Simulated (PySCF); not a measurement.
# NMR shielding calculation of C₃H₈OSi

System: C₃H₈OSi.
Method: GIAO BHandHLYP/Sadlej pVTZ NMR shielding, non-relativistic, gas phase (PySCF 2.14.0).

The geometry comes from this level: GFN2-xTB. It belongs to a series of runs on one base structure; here: BHandHLYP/Sadlej pVTZ; grid level 1. Figures and captions count atoms from 1; the log counts them from 0 in places.

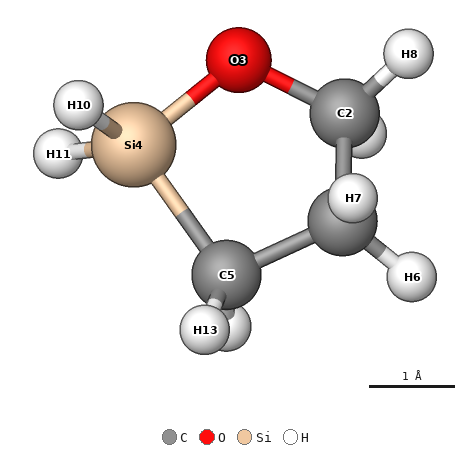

Figure 1. The structure (ball-and-stick view, seen at a tilt; atoms are numbered from 1 in the order of the input). Bond lengths as drawn: C–C 1.53 Å, C–H 1.09 to 1.10 Å, C–O 1.41 Å, C–Si 1.91 Å, H–Si 1.46 Å and O–Si 1.64 Å.

**Input file**
```
{"job": {"kind": "nmr", "xc": "BHandHLYP", "basis": "Sadlej pVTZ", "pop": false, "grid": 1}, "charge": 0, "multiplicity": 1}
C      0.286390    -0.973629     0.508960
C      1.367471     0.044054     0.140773
O      0.783354     1.321044     0.031896
Si    -0.809547     1.310455    -0.336889
C     -0.969057    -0.589902    -0.274871
H      0.627051    -1.988034     0.298099
H      0.081906    -0.892495     1.578087
H      2.156176     0.097585     0.896577
H      1.823181    -0.213319    -0.822621
H     -1.530646     2.022822     0.712006
H     -1.024738     1.852535    -1.675347
H     -0.930323    -1.015643    -1.277871
H     -1.865605    -0.974987     0.203474
```

The first line tells a small driver script what to run in PySCF; the rest is the geometry in Å.

Run on 1 CPU thread, shared host.

Command:
```bash
OMP_NUM_THREADS=1 python <driver script> task.json out
```

**Output**
```
final grid: 46912 points
cycle   1  E = -483.7227746666  dE =  7.288e-01  |g| = 6.366e-01  |ddm| = 2.020e+01
cycle   2  E = -483.6927416176  dE =  3.003e-02  |g| = 7.748e-01  |ddm| = 4.148e+00
cycle   3  E = -483.8059657640  dE = -1.132e-01  |g| = 5.678e-02  |ddm| = 1.700e+00
cycle   4  E = -483.8065132876  dE = -5.475e-04  |g| = 2.885e-02  |ddm| = 4.219e-01
cycle   5  E = -483.8067210681  dE = -2.078e-04  |g| = 4.659e-03  |ddm| = 1.359e-01
cycle   6  E = -483.8067262835  dE = -5.215e-06  |g| = 8.234e-04  |ddm| = 2.425e-02
cycle   7  E = -483.8067264754  dE = -1.918e-07  |g| = 2.522e-04  |ddm| = 5.043e-03
cycle   8  E = -483.8067264938  dE = -1.844e-08  |g| = 6.429e-05  |ddm| = 1.589e-03
cycle   9  E = -483.8067264950  dE = -1.173e-09  |g| = 1.628e-05  |ddm| = 4.631e-04
cycle  10  E = -483.8067264951  dE = -9.265e-11  |g| = 2.568e-06  |ddm| = 9.235e-05
converged SCF energy = -483.8067264951

GIAO shielding tensors (ppm)
atom      isotropic    diamagn.    paramagn.     s11        s22        s33       span
  0 C      169.631     158.681      10.950    151.193    174.702    182.999     31.806
  1 C      128.432     188.152     -59.720     86.985    121.607    176.703     89.718
  2 O      320.930     325.246      -4.316    269.828    314.071    378.892    109.064
  3 Si     373.926     895.713    -521.787    324.956    361.889    434.933    109.978
  4 C      189.084     121.905      67.179    169.571    183.523    214.157     44.585
  5 H       30.059      17.522      12.537     25.468     27.852     36.858     11.390
  6 H       30.487      27.024       3.463     25.429     28.768     37.264     11.834
  7 H       27.717      22.497       5.219     22.918     27.052     33.180     10.262
  8 H       28.410      29.154      -0.744     23.128     27.393     34.711     11.583
  9 H       27.280      33.101      -5.821     23.660     24.826     33.355      9.694
 10 H       27.182      31.945      -4.763     23.887     24.667     32.991      9.104
 11 H       31.167      24.169       6.998     26.629     28.576     38.294     11.665
 12 H       31.022      17.260      13.761     26.500     28.362     38.203     11.703
```

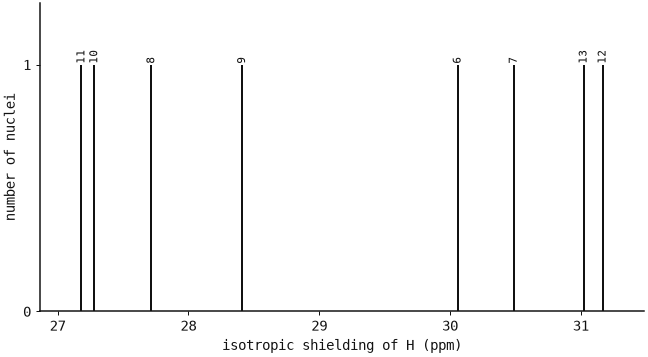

Figure 2. Isotropic shieldings of the hydrogen nuclei in this fixed geometry, labelled by atom number; shielding grows to the right, so chemical shift grows to the left. The least shielded is H11 (27.2 ppm), the most shielded H12 (31.2 ppm).

**Results in brief**

```tsv
quantity	value
outcome	converged
total energy	−483.806726 hartree
HOMO	−9.21 eV
LUMO	0.22 eV
dipole moment	1.62 D
isotropic shielding, C	128.4 to 189.1 ppm
isotropic shielding, O	320.9 ppm
isotropic shielding, Si	373.9 ppm
isotropic shielding, H	27.2 to 31.2 ppm
wall time	41 s
peak memory	0.76 GiB
```

**Remarks**

Settings noted for this run: BHandHLYP/Sadlej pVTZ; grid level 1.

Hardware used: one thread of Intel Xeon at 2.5 GHz. The machine was shared with other jobs.
